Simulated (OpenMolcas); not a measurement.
# A OpenMolcas job on AlH2O2 (SMILES [OH][Al][OH])

Aim: the vertical excitations of AlH2O2.

Program for the calculation: OpenMolcas 26.06.

**1. The structure to begin with**

AlH2O2: 5 atoms, total charge 0, spin state doublet. SMILES: `[OH][Al][OH]`. The coordinates come from a PBE0-D4/def2-TZVP relaxation. This is one conformer, not always the lowest.

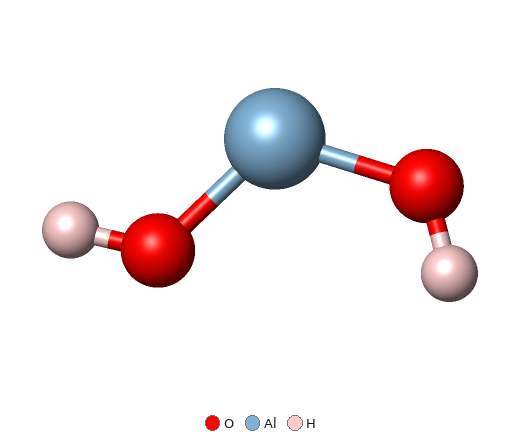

The structure, seen from a chosen angle (oxygen red, aluminium light blue, hydrogen pink).

**2. The run**

step13.input reads:

```
&GATEWAY
 COORD
 5
 angstrom
 O       -1.573500      -0.324600      -0.237500
 Al       0.018500      -0.825100       0.065000
 O        1.249400       0.348300       0.160000
 H       -1.809700       0.595800      -0.359200
 H        2.165100       0.131800       0.330400
 BASIS=ANO-RCC-VDZP
 GROUP=NoSym

&SEWARD

&RASSCF
 FILEORB=$CurrDir/step2.RasOrb
 SPIN=3
 NACTEL=5 0 0
 INACTIVE=13
 RAS2=4
 CIROOT=3 3 1
 ORBLISTING=Nothing

&CASPT2
 MULTISTATE=all
```

Command:

```
$ export MOLCAS_MEM=1860
$ pymolcas step13.input > step13.log
```

Output:

```text
--- Start Module: gateway ---

                                              &GATEWAY

                       available to each process: 1.9 GB of memory, 1 thread

++    Symmetry information:
      ---------------------

                    Character Table for C1

                             E
                    a        1  x, y, xy, Rz, z, xz, Ry, yz, Rx, I
--

++    Basis set information:
      ----------------------

      Basis set label: O.ANO-RCC...3S2P1D.

      Electronic valence basis set:
      ------------------
      Associated Effective Charge   8.000000 au
      Associated Actual Charge      8.000000 au
      Nuclear Model: Point charge

      Shell  nPrim  nBasis  Cartesian Spherical Contaminant
         s      14       3        X
         p       9       2        X
         d       4       1                 X

      Basis set label: AL.ANO-RCC...4S3P1D.

      Electronic valence basis set:
      ------------------
      Associated Effective Charge  13.000000 au
      Associated Actual Charge     13.000000 au
      Nuclear Model: Point charge

      Shell  nPrim  nBasis  Cartesian Spherical Contaminant
         s      17       4        X
         p      12       3        X
         d       5       1                 X

      Basis set label: O.ANO-RCC...3S2P1D.

[... 84 lines left out ...]
                  Orbital angular momentum around ( -0.1341  -0.6554   0.0150 )
                  Velocity quadrupole around ( -0.1341  -0.6554   0.0150 )
                  Atomic mean-field integrals
                  Two-Electron Repulsion integrals

                   Integrals are discarded if absolute value <: 1.00E-14
                   Integral cutoff threshold is set to       <: 1.00E-16

            Nuclear Potential Energy             93.60237057 au

      Basis set specifications :
      Symmetry species         a
      Basis functions           56

--- Stop Module: seward /rc=_RC_ALL_IS_WELL_ ---
--- Module seward spent 4 seconds ---

--- Start Module: rasscf ---

                                              &RASSCF

                       available to each process: 1.9 GB of memory, 1 thread

 ******************** ERROR *********************
 ###############################################################################
 ###    ERROR: No such wave function.                                        ###
 ###############################################################################
 The following combined specifications are wrong.
 Nr of active electrons NACTEL=   5
 Nr of active orbitals     NAC=   4
 Spin degeneracy         ISPIN=   3
 There can be no such wave function.
 ************************************************
--- Stop Module: rasscf /rc=_RC_INPUT_ERROR_ ---

.####################.
.# User input error #.
.####################.

    Timing: Wall=4.87 User=4.37 System=0.49
```

Wall time 5.1 s (1 thread of Intel Xeon Platinum 8259CL at 2.50GHz (Skylake/Cascade Lake), shared host); peak memory 0.39 GiB.

**3. Reading the log**

The program broke off before the end.

The telling line is `ERROR: No such wave function.`. The fault: the electron count doesn't fit the spin or reference typed: an even count needs an odd multiplicity, an odd count an even one.
